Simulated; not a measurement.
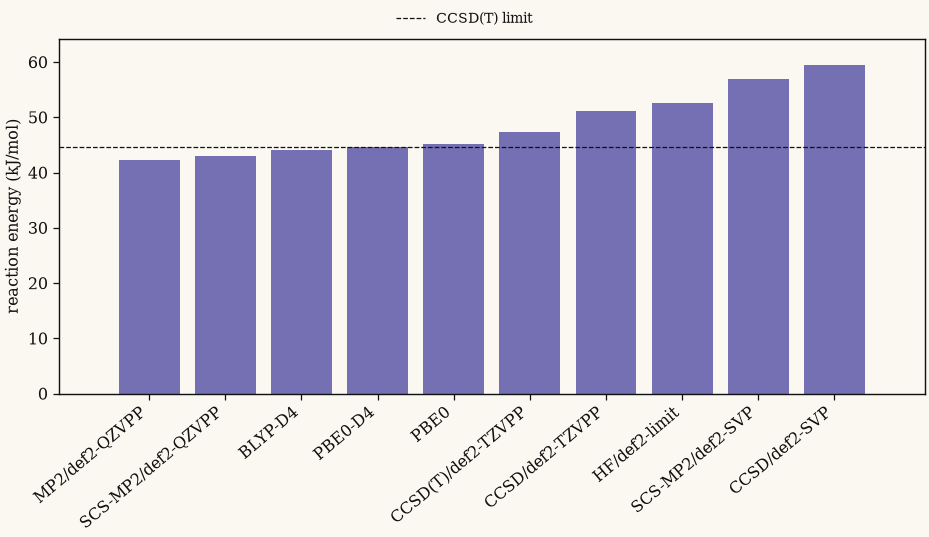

Electronic reaction energy of CH₆BGa (B[CH2][GaH2]) + HI (I) → CH₄BI (BCI) + GaH₃ ([GaH3]) (SMILES in brackets) at several levels (functionals in def2-TZVPP unless a basis is named), isolated molecules at PBE0-D4 triple-zeta geometries, minima by their frequencies, no zero-point or thermal terms. The line is frozen-core CCSD(T) at the basis limit (MP2 extrapolated from triple and quadruple zeta, plus CCSD(T) less MP2 in a smaller set). No dispersion term is added to PBE0. The distance of MP2/def2-QZVPP, SCS-MP2/def2-QZVPP, CCSD(T)/def2-TZVPP, CCSD/def2-TZVPP, SCS-MP2/def2-SVP and CCSD/def2-SVP to the limit includes basis error. Core potentials past Kr.

Question: What range do the values span, the line included?

Answer: From 42.3 kJ/mol (MP2/def2-QZVPP) to 59.4 kJ/mol (CCSD/def2-SVP).

Question: Give the values.

Answer:
```
             level  kJ/mol  less CCSD(T) limit
    MP2/def2-QZVPP    42.3                −2.4
SCS-MP2/def2-QZVPP    43.1                −1.6
           BLYP-D4    44.0                −0.7
           PBE0-D4    44.7                 0.0
              PBE0    45.1                 0.4
CCSD(T)/def2-TZVPP    47.4                 2.7
   CCSD/def2-TZVPP    51.2                 6.5
     HF/def2-limit    52.6                 7.9
  SCS-MP2/def2-SVP    56.9                12.2
     CCSD/def2-SVP    59.4                14.7
     CCSD(T) limit    44.7                 0.0
```

Known limits of this run: no scalar relativity up to krypton; outer-core shells are correlated without core-valence functions, which makes the correlated values less sure; spin-orbit coupling is left out, and with I it can shift these values.
